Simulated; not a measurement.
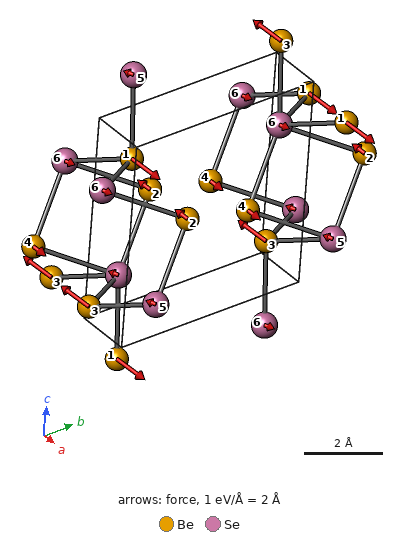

Starting geometry of a crystal of Be2Se (a generated structure, set up in P-1) (coarse preliminary run) with the computed forces as red arrows. A ball-and-stick model of the cell of the calculation, seen slightly off an axis.

Theory: DFT PBE, scalar-relativistic, plane waves, PAW.

The input:
```yaml
crystal:
  lattice:
    - [3.5890647376, 0.0, 0.0]
    - [1.3562780378, 4.7292949374, 0.0]
    - [1.4481770175, 2.1046879184, 5.226224593]
  atoms:
    - { symbol: Be, position: [0.2371936428, 0.152775606, 0.7809014279] }
    - { symbol: Be, position: [0.8136753203, 0.3694315441, 0.4943440345] }
    - { symbol: Be, position: [0.7628063572, 0.847224394, 0.2190985721] }
    - { symbol: Be, position: [0.1863246797, 0.6305684559, 0.5056559655] }
    - { symbol: Se, position: [0.1572538933, 0.1438023908, 0.1913742218] }
    - { symbol: Se, position: [0.8427461067, 0.8561976092, 0.8086257782] }
basis:
  ecutwfc: 420
kpoints:
  mp_grid: { grid: [6, 4, 4] }
hamiltonian:
  xc: pbe
scf:
  occupations: { method: gaussian, width: 0.1 }
  lower_state_search: "off"
output:
  forces: true
  stress: true
  eigenvalues: true
relax:
  adjacent_minimum: "off"
  f_tol: 0.04
  max_steps: 70
  cell: { stress_tol: 0.4 }
```

Command:
```bash
dft run input.yaml --threads 1 --pin off --max-ram 2560MiB --backend cpu --events-out ev --progress --plain --runs-dir out
```

Question: Is this structure relaxed? If not, where do the atoms go?

Answer: It isn't relaxed: the largest force vector, on Be atoms, is 0.51 eV/Å. The final displacements follow the starting forces only in part (cosine between the two patterns 0.65). The energy falls by 0.192 eV per cell of the calculation in 5 accepted moves (6 points after the start). The largest force component goes from 0.36 to 0.0042 eV/Å. The pressure goes from 0.27 to 0.00 GPa. At 1 point the geometry stayed and the basis and grid were re-selected for the new cell (energy shift of 0.4 meV per cell of the calculation at most each time). The largest moves relative to the cell, 0.27 Å, are those of Se5 and Se6. Se6 goes roughly along [3 1 0]. Largest moves by element: Se 0.27 Å, Be 0.19 Å. The volume changes by +1.3 %, with a 3.589 → 3.586 Å (−0.1 %), b 4.920 → 5.156 Å (+4.8 %), c 5.817 → 5.839 Å (+0.4 %), α 65.4° → 64.5°, β 75.6° → 72.1°, γ 74.0° → 69.7°. Near-neighbour distances that change, for instance: Be2–Se5 2.377 → 2.353 Å, Be1–Se6 2.234 → 2.256 Å, Be1–Se5 2.316 → 2.334 Å, Be2–Se6 2.415 → 2.408 Å. Among the angles between lasting bonds that change: Be1–Se6–Be4 123.3° → 112.4°, Be1–Se6–Be3 75.2° → 85.0°, Se5–Be1–Se6 104.8° → 95.0°. The space group, which depends on the tolerance, stays P-1 (No. 2). The run took 49 s on 1 thread of AMD EPYC 7R43 64-Core Processor (Zen 3) (shared host), peak memory 0.47 GiB.
